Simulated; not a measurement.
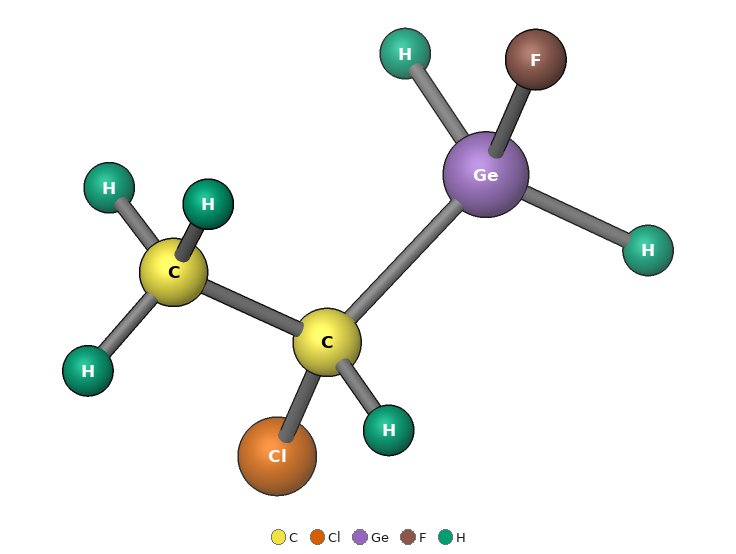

The computed structure is the end point of a PBE0-D4/def2-TZVP optimisation. No frequency run is at hand to confirm it as a minimum. Program: an electronic-structure code.

At this fixed geometry, give HOMO–LUMO gap (eV) at these levels: B3LYP-D4/def2-TZVPP; PBE-D4/def2-TZVPP; PBE0-D4/def2-TZVPP; r2SCAN-D4/def2-TZVPP; ωB97M-V/def2-TZVPP; ωB97X-V/def2-TZVPP.

```json
{"level": "B3LYP-D4/def2-TZVPP", "HOMO–LUMO gap (eV)": "7.67"}
{"level": "PBE-D4/def2-TZVPP", "HOMO–LUMO gap (eV)": "5.83"}
{"level": "PBE0-D4/def2-TZVPP", "HOMO–LUMO gap (eV)": "8.15"}
{"level": "r2SCAN-D4/def2-TZVPP", "HOMO–LUMO gap (eV)": "6.42"}
{"level": "ωB97M-V/def2-TZVPP", "HOMO–LUMO gap (eV)": "12.29"}
{"level": "ωB97X-V/def2-TZVPP", "HOMO–LUMO gap (eV)": "12.66"}
```

Cost: 6 timed runs behind this (inputs of 11 atoms) took 4.9 to 21 s of wall time each (median 8.8 s), on 2 threads of AMD EPYC 7R13. The hosts were shared with other jobs. The program was a development build.
